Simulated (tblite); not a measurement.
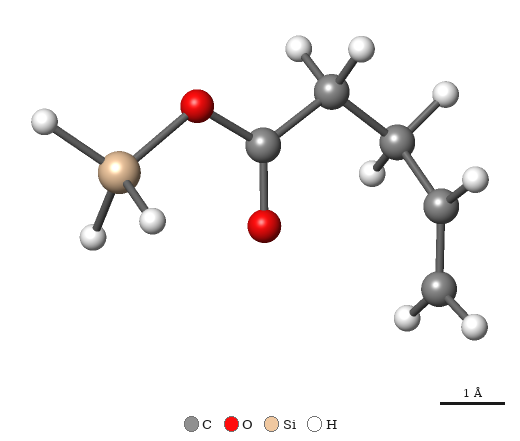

This is the input geometry for a relaxation of C5H10O2Si. The picture is a ball-and-stick view, seen at a tilt.

Method: tblite, GFN2-xTB geometry optimisation, gas phase.

```xyz
18

C    -2.1813    1.0058   -1.3565
C    -2.0900    0.4556   -0.1612
C    -1.6250   -0.9507    0.0736
C    -0.3895   -1.0184    0.9137
C     0.7637   -0.3050    0.3128
O     0.6423    0.2896   -0.8129
O     1.9901   -0.2939    0.9914
Si    3.2973    0.5637    0.2319
H    -2.5347    2.0541   -1.3492
H    -1.9588    0.4876   -2.2742
H    -2.3405    1.0254    0.7454
H    -2.4208   -1.5127    0.6510
H    -1.5234   -1.4767   -0.8836
H    -0.0733   -2.1112    0.9741
H    -0.5913   -0.6891    1.9606
H     4.5818    0.2121    0.8803
H     3.0846    2.0258    0.3104
H     3.3601    0.2444   -1.2190
```

### Where does the relaxation end?

The energy falls by 0.812 eV in 227 geometry steps. The largest move after the best rigid fit is that of H16, 2.73 Å. By element the largest moves are H 2.73 Å, O 1.95 Å, C 0.86 Å, Si 0.86 Å. Near-neighbour distances that change, for instance: C5–O7 1.402 → 1.325 Å, C5–O6 1.279 → 1.202 Å, O7–Si8 1.738 → 1.662 Å, C4–H14 1.139 → 1.090 Å. Among the angles between lasting bonds that change: O7–Si8–H16 110.1° → 97.8°, C2–C1–H9 114.3° → 122.1°, H17–Si8–H18 105.7° → 112.0°. Among other motions, groups turn about C4–C5 by about 85°.

Final geometry:

```xyz
18

C    -1.5164    1.3719   -0.9515
C    -1.6101    0.6073    0.1194
C    -1.6237   -0.8885    0.0881
C    -0.4032   -1.4685    0.8277
C     0.8436   -0.9884    0.1281
O     1.3470   -1.5295   -0.8202
O     1.3222    0.1368    0.6383
Si    2.5897    0.9608   -0.0528
H    -1.4995    2.4464   -0.8870
H    -1.4574    0.9513   -1.9422
H    -1.6615    1.0495    1.1058
H    -2.5289   -1.2592    0.5769
H    -1.6166   -1.2421   -0.9445
H    -0.4368   -2.5577    0.7928
H    -0.3938   -1.1246    1.8621
H     2.6100    2.0932    0.8618
H     2.2367    1.3120   -1.4221
H     3.7901    0.1355    0.0080
```

The end point in the same view:

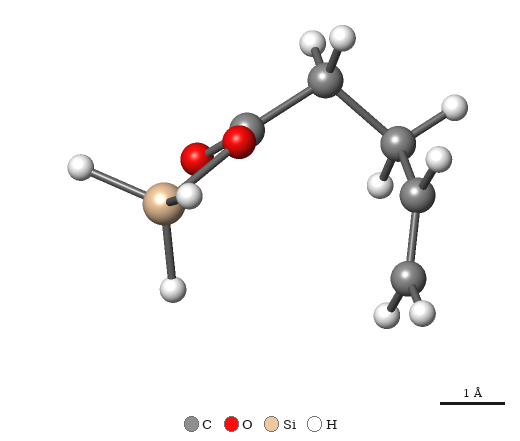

Timing: the GFN2-xTB geometry optimisation behind this (18 atoms in its input) took 1.9 s on one thread of Intel Xeon Platinum 8488C, with a peak memory of 0.18 GiB. The host was shared, so the time is rough.
